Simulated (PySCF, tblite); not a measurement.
**C₈H₁₆FP: infrared bands and NMR shifts in gas and solvents**

Aim: compute the infrared bands and NMR shifts of C₈H₁₆FP (`CC(C)[C@@H]1C[C@H](F)[C@H](C)P1`), and see what a dielectric continuum does where one was used.

Computed with tblite 0.8.0 and PySCF 2.14.0, with density-fitted response routines of our own, on a single molecule, in the gas phase or a continuum. Atoms count from 0, in the outputs and in this text.

## (1) Starting geometry

26 atoms, charge 0, multiplicity 1; geometry from: force field or distance geometry start.

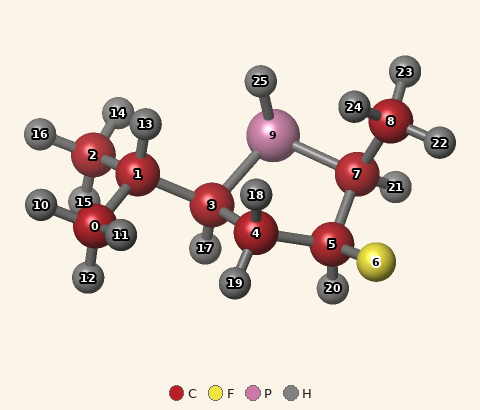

The starting geometry (carbon red, fluorine yellow, phosphorus pink, hydrogen grey), atoms numbered.

## (2) Optimising the geometry with GFN2-xTB

What the job is given:

```
{"job": {"kind": "relax", "xc": "GFN2-xTB", "basis": "xTB"}, "charge": 0, "multiplicity": 1}
C     -2.501600    -1.195600     0.232200
C     -1.740400     0.124500     0.394500
C     -2.671600     1.283600     0.088300
C     -0.467800     0.161300    -0.485000
C      0.440900    -1.076300    -0.319200
C      1.758000    -0.716400    -0.993400
F      2.667600    -1.700500    -0.780900
C      2.257800     0.616200    -0.396100
C      3.076600     0.438800     0.876000
P      0.678600     1.604300    -0.051300
H     -3.442900    -1.177300     0.810800
H     -1.931800    -2.051700     0.590400
H     -2.774600    -1.364200    -0.806900
H     -1.447700     0.197600     1.459500
H     -2.218800     2.264100     0.293700
H     -2.987800     1.274400    -0.955000
H     -3.586400     1.233200     0.700600
H     -0.744700     0.260800    -1.532800
H      0.601400    -1.337600     0.732000
H      0.014300    -1.955200    -0.804600
H      1.621000    -0.616500    -2.070700
H      2.852100     1.148100    -1.142700
H      3.996200    -0.109900     0.680500
H      3.357600     1.406900     1.287300
H      2.522700    -0.093300     1.656900
H      0.650500     1.403300     1.351500
```

The run is started by

```sh
$ OMP_NUM_THREADS=1 python probes_run.py task.json out
```

This one command runs all jobs of the session in turn.

The program printed:

```text
step      E/eV     max force
  0    -885.85242    1.040
  1    -885.89832    0.276
  2    -885.91109    0.286
  3    -885.92348    0.191
  4    -885.92868    0.153
  5    -885.93180    0.110
  6    -885.93418    0.136
  7    -885.93682    0.116
  8    -885.93913    0.104
  9    -885.94101    0.093
 10    -885.94253    0.092
 11    -885.94397    0.085
 12    -885.94537    0.098
 13    -885.94668    0.075
 14    -885.94786    0.073
 15    -885.94892    0.071
 16    -885.94993    0.071
 17    -885.95085    0.075
 18    -885.95161    0.063
 19    -885.95219    0.055
 20    -885.95269    0.043
 21    -885.95320    0.053
 22    -885.95375    0.060
 23    -885.95431    0.054
 24    -885.95486    0.049
 25    -885.95542    0.048
 26    -885.95601    0.056
 27    -885.95662    0.054
 28    -885.95718    0.064
 29    -885.95760    0.048
 30    -885.95793    0.035
 31    -885.95825    0.039
 32    -885.95861    0.053
 33    -885.95896    0.056
 34    -885.95927    0.041
 35    -885.95956    0.038
 36    -885.95989    0.043
 37    -885.96030    0.050
 38    -885.96072    0.051
 39    -885.96107    0.035
 40    -885.96133    0.035
 41    -885.96155    0.029
 42    -885.96174    0.027
 43    -885.96190    0.024
 44    -885.96203    0.027
 45    -885.96217    0.029
 46    -885.96231    0.027
 47    -885.96246    0.024
 48    -885.96261    0.026
 49    -885.96278    0.029
 50    -885.96299    0.032
 51    -885.96326    0.040
 52    -885.96359    0.042
 53    -885.96396    0.039
 54    -885.96435    0.043
 55    -885.96474    0.038
 56    -885.96505    0.027
 57    -885.96527    0.026
 58    -885.96545    0.026
 59    -885.96561    0.028
 60    -885.96576    0.028
 61    -885.96589    0.023
 62    -885.96599    0.023
 63    -885.96609    0.021
 64    -885.96619    0.020
 65    -885.96628    0.017
 66    -885.96636    0.021
 67    -885.96645    0.023
 68    -885.96656    0.022
 69    -885.96665    0.018
 70    -885.96673    0.020
 71    -885.96679    0.020
 72    -885.96687    0.020
 73    -885.96695    0.019
 74    -885.96703    0.018
 75    -885.96710    0.019
 76    -885.96717    0.024
 77    -885.96724    0.021
 78    -885.96731    0.016
 79    -885.96734    0.011
 80    -885.96737    0.014
 81    -885.96741    0.018
 82    -885.96745    0.018
 83    -885.96749    0.014
 84    -885.96755    0.019
 85    -885.96761    0.018
 86    -885.96767    0.017
 87    -885.96773    0.013
 88    -885.96777    0.009
```

Step by step: (not every step is listed)

```
step  energy from step 0 (eV)  largest force (eV/Å)
   0                   0.0000                1.0399
   1                  -0.0459                0.2757
   2                  -0.0587                0.2857
   3                  -0.0711                0.1906
   4                  -0.0763                0.1533
   5                  -0.0794                0.1099
   6                  -0.0818                0.1364
   7                  -0.0844                0.1160
   8                  -0.0867                0.1040
  15                  -0.0965                0.0709
  22                  -0.1013                0.0602
  29                  -0.1052                0.0476
  36                  -0.1075                0.0431
  43                  -0.1095                0.0239
  50                  -0.1106                0.0322
  57                  -0.1128                0.0256
  64                  -0.1138                0.0200
  71                  -0.1144                0.0198
  78                  -0.1149                0.0164
  83                  -0.1151                0.0145
  84                  -0.1151                0.0187
  85                  -0.1152                0.0178
  86                  -0.1152                0.0167
  87                  -0.1153                0.0133
  88                  -0.1153                0.0095
```

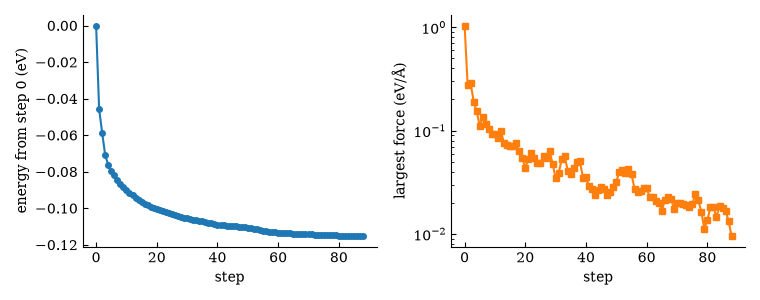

Energy and force, step by step.

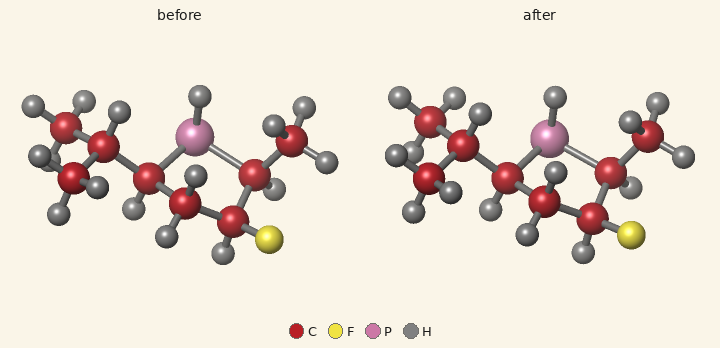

Before and after, at one scale.

Distances of close pairs at the start and the end, largest changes first:

```
  bond  before (Å)  after (Å)  change (Å)
 C5–F6       1.357      1.379      +0.022
 C3–C4       1.544      1.527      -0.018
C0–H10       1.105      1.088      -0.017
 C1–C3       1.547      1.532      -0.015
C2–H16       1.102      1.088      -0.014
P9–H25       1.417      1.405      -0.013
C3–H17       1.088      1.099      +0.010
C1–H13       1.107      1.097      -0.010
```

The end geometry stands in the next job.

## (3) Infrared spectrum with GFN2-xTB

What the job is given:

```
{"job": {"kind": "ir", "xc": "GFN2-xTB", "basis": "xTB"}, "charge": 0, "multiplicity": 1}
C     -2.580371    -1.184780     0.138119
C     -1.720150     0.047044     0.414726
C     -2.538685     1.316899     0.198415
C     -0.473564     0.062317    -0.476023
C      0.454230    -1.135810    -0.290621
C      1.771821    -0.747572    -0.946489
F      2.743566    -1.695880    -0.703731
C      2.193067     0.629314    -0.413202
C      3.007744     0.539251     0.873988
P      0.588517     1.588166    -0.171696
H     -3.489042    -1.147002     0.734842
H     -2.048440    -2.099108     0.386818
H     -2.861558    -1.220885    -0.912254
H     -1.395146     0.016053     1.461944
H     -1.934024     2.200670     0.401921
H     -2.886901     1.371077    -0.830717
H     -3.403660     1.331218     0.857427
H     -0.794341     0.104103    -1.525910
H      0.627529    -1.328874     0.770263
H      0.053627    -2.041792    -0.745506
H      1.655066    -0.714838    -2.038382
H      2.796199     1.145358    -1.168301
H      3.947207     0.022769     0.686540
H      3.225145     1.538817     1.246520
H      2.465266    -0.008236     1.642374
H      0.575852     1.434335     1.224437
```

The program printed:

```text
mode    cm-1     km/mol
  1      38.9      1.38
  2      67.3      0.09
  3     115.4      2.74
  4     157.7      0.94
  5     210.8      0.42
  6     221.8      0.24
  7     227.9      0.14
  8     248.1      2.78
  9     283.9      0.28
 10     309.8      0.63
 11     328.5      1.51
 12     345.7      1.47
 13     394.9      1.60
 14     411.3     10.10
 15     444.3      3.37
 16     522.5      4.44
 17     587.0      2.75
 18     687.3      6.66
 19     701.8     10.33
 20     828.8      4.75
 21     858.4      6.12
 22     873.1      2.92
 23     898.8      2.72
 24     948.1      0.57
 25     969.8      8.40
 26     974.2      3.81
 27     985.5      5.05
 28    1007.7     24.76
 29    1042.9     49.59
 30    1058.3     12.78
 31    1061.6     21.40
 32    1088.1      1.86
 33    1126.3      7.25
 34    1138.0      5.93
 35    1146.8      7.02
 36    1163.2      1.37
 37    1180.5     14.42
 38    1218.9      0.60
 39    1228.0      4.08
 40    1247.1      2.97
 41    1290.7      3.18
 42    1293.3      9.75
 43    1303.9      2.43
 44    1313.0      1.12
 45    1324.7     18.18
 46    1344.0      4.95
 47    1406.7      7.58
 48    1407.5      2.73
 49    1420.2      3.18
 50    1480.3      0.94
 51    1486.6      0.93
 52    1489.2      1.55
 53    1492.8      3.57
 54    1495.4      5.95
 55    1502.9      2.80
 56    1508.2      3.53
 57    2224.0    174.82
 58    2888.6     11.86
 59    2897.3     41.22
 60    2911.1     48.26
 61    2926.5     36.01
 62    2979.2     32.69
 63    2996.3     21.30
 64    3003.1     52.88
 65    3021.1     29.69
 66    3023.2     28.25
 67    3029.4      4.03
 68    3030.7     17.13
 69    3032.6      7.07
 70    3033.3     69.04
 71    3038.5     58.21
 72    3047.8     30.46
```

Which atoms move in the most intense modes:

```
cm⁻¹  km/mol                                  atoms
1043    49.6  H22 24 %, C5 13 %, H21 12 %, H24 11 %
2224   174.8                               H25 97 %
2897    41.2                               H20 83 %
2911    48.3                               H13 91 %
2926    36.0                               H21 90 %
3003    52.9                               H14 91 %
3033    69.0           H15 35 %, H16 28 %, H12 24 %
3038    58.2           H16 40 %, H15 23 %, H10 22 %
```

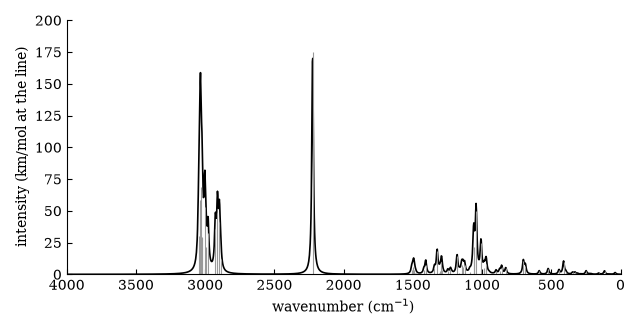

The infrared spectrum from these modes, unscaled. Lines are broadened to a width of 14 cm⁻¹ (Lorentzian).

## (4) Optimising the geometry at PBE0-D3(BJ)/def2-SVP

What the job is given:

```
{"job": {"xc": "PBE0", "basis": "def2-SVP", "d3": "d3bj", "grid": 1, "shake": 0.01, "kind": "geom"}, "charge": 0, "multiplicity": 1}
C     -2.559960    -1.210340     0.142300
C     -1.725830     0.042520     0.412570
C     -2.558880     1.314580     0.189760
C     -0.440330     0.064570    -0.479550
C      0.451420    -1.142490    -0.301170
C      1.767910    -0.742750    -0.948870
F      2.753140    -1.697880    -0.703490
C      2.208530     0.634770    -0.418250
C      3.005920     0.544660     0.893340
P      0.585820     1.585730    -0.161670
H     -3.497910    -1.149920     0.743670
H     -2.042640    -2.098190     0.393520
H     -2.889840    -1.210670    -0.921850
H     -1.411830     0.018820     1.468950
H     -1.938470     2.189910     0.402180
H     -2.887430     1.385130    -0.823240
H     -3.401720     1.342330     0.855370
H     -0.803600     0.109940    -1.520080
H      0.625380    -1.336700     0.772550
H      0.028690    -2.034890    -0.740590
H      1.638680    -0.714220    -2.048020
H      2.803770     1.125020    -1.177450
H      3.954300     0.034330     0.664960
H      3.220160     1.542100     1.240430
H      2.481170    -0.020150     1.645920
H      0.565370     1.448390     1.224220
```

The program printed:

```text
step   0  E = -754.69208629  max force = 0.036640
step   1  E = -754.69911458  max force = 0.008082
step   2  E = -754.69976581  max force = 0.001344
step   3  E = -754.69993081  max force = 0.001009
step   4  E = -754.70001949  max force = 0.001564
step   5  E = -754.70006780  max force = 0.000852
step   6  E = -754.70008541  max force = 0.000583
step   7  E = -754.70008944  max force = 0.000378
optimisation converged
```

It took 7.1 min on 1 thread of Arm Neoverse N1, shared host; peak memory 0.97 GiB.

The steps of the relaxation:

```
step  energy from step 0 (eV)  largest force component (eV/Å)
   0                   0.0000                          1.8841
   1                  -0.1912                          0.4156
   2                  -0.2090                          0.0691
   3                  -0.2135                          0.0519
   4                  -0.2159                          0.0804
   5                  -0.2172                          0.0438
   6                  -0.2177                          0.0300
   7                  -0.2178                          0.0194
```

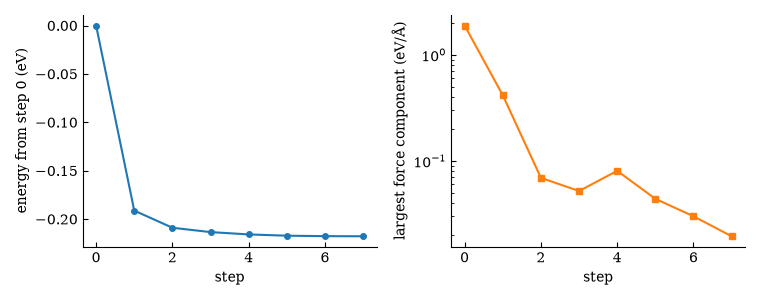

Energy and force, step by step.

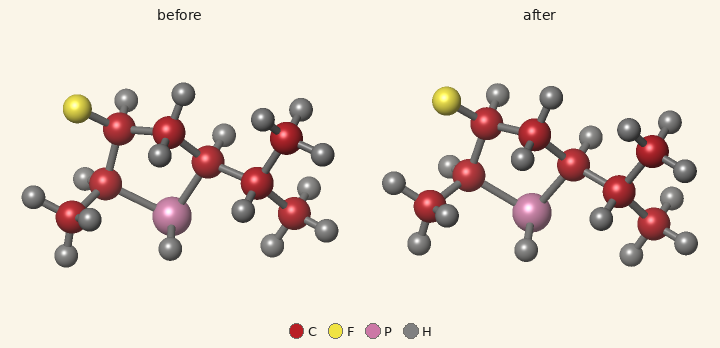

The geometry before (left) and after (right).

Close pairs (by a distance rule), those that changed most:

```
  bond  before (Å)  after (Å)  change (Å)
C0–H11       1.058      1.100      +0.042
P9–H25       1.393      1.433      +0.040
C2–H15       1.067      1.103      +0.036
 C1–C3       1.565      1.532      -0.033
 C3–P9       1.862      1.893      +0.031
C2–H16       1.074      1.101      +0.027
C8–H24       1.077      1.101      +0.023
C8–H23       1.078      1.100      +0.023
```

The next job starts from the end point, and lists it.

```
                         at the end point                value
  point group (found at 0.08 Å tolerance)                   C1
rotational constants (GHz, main isotopes)  1.837, 0.736, 0.581
                        dipole moment (D)                 1.19
```

(Continued in part 2 of 3.)
